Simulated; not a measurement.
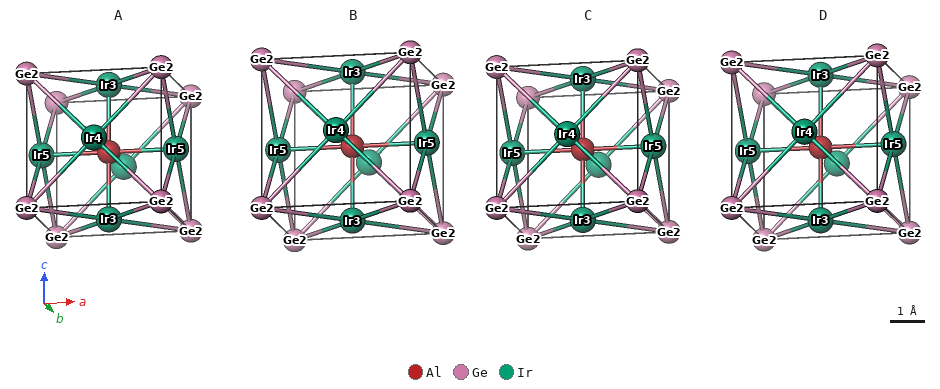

4 geometries from one relaxation of solid AlGeIr3 (a generated structure, set up in Pm-3m) (coarse preliminary run), in shuffled order. A ball-and-stick model of the cell of the calculation, seen from a free direction.

Level of theory: DFT PBE, scalar-relativistic, plane waves, PAW. Settings: plane-wave cutoff 420 eV; k-point mesh 4 × 4 × 4; occupations gaussian; smearing width 0.1 eV; no spin polarisation; cell and atoms relaxed; force threshold 0.04 eV/Å; at most 70 steps.

Put them in the order of the run, from the start to the converged end.

A, C, D, B. They are steps 0, 1, 2, 7, at +841 meV per atom, +206 meV per atom, +34.8 meV per atom relative to the last. After 5 accepted moves (7 points after the start) the energy has fallen by 841 meV per atom. All forces vanish by symmetry, so only the cell relaxes. The pressure goes from 76.14 to 0.17 GPa. At 2 points the geometry stayed and the basis and grid were re-selected for the new cell (energy shift of 11.0 meV per atom at most each time). The atoms keep their places relative to the cell (all moves are under 0.005 Å). Cell: a = b = c 4.065 → 4.493 Å (+10.5 %). Volume +35.0 %. Near-neighbour distances that change, for instance: Ge–Ir 2.875 → 3.177 Å, Al–Ir 2.033 → 2.247 Å. The space group stays Pm-3m (No. 221).

Limits of the set-up: the k-point mesh may be coarse for a cell with partly filled bands.

Timing: the PBE cell relaxation behind this (5 atoms in its input) took 10 s on one thread of Intel Xeon Gold 6455B (Sapphire Rapids), with a peak memory of 0.41 GiB. The command was `dft run input.yaml --threads 1 --pin off --max-ram 2560MiB --backend cpu --events-out ev --progress --plain --runs-dir out`. The host was shared with other jobs. The program was a development build.
